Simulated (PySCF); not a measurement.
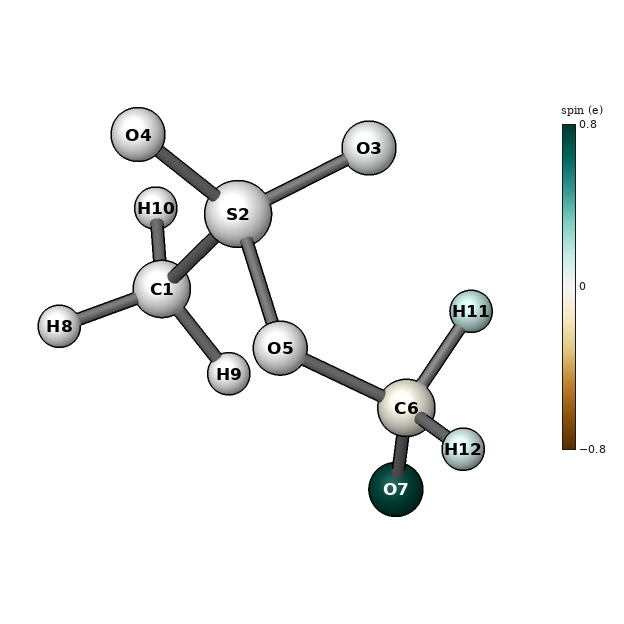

Atoms are coloured by their Mulliken spin populations. State: neutral, doublet. The computed structure is the end point of a GFN2-xTB optimisation. No frequency run is at hand to confirm it as a minimum. Method: UKS B3LYP, pcH-1 on C H O S, non-relativistic (PySCF 2.14.0).

Give the Mulliken spin populations atom by atom.

| atom | value (e) |
| --- | --- |
| C1 | 0.00 |
| S2 | 0.01 |
| O3 | 0.02 |
| O4 | 0.00 |
| O5 | 0.00 |
| C6 | −0.06 |
| O7 | 0.76 |
| H8 | 0.00 |
| H9 | 0.00 |
| H10 | 0.00 |
| H11 | 0.16 |
| H12 | 0.10 |

Mulliken values depend strongly on the basis set.

The PySCF run behind this (12 atoms in its input) took 63 s on one thread of Arm Neoverse V1, with a peak memory of 0.92 GiB. The host was shared with other jobs.
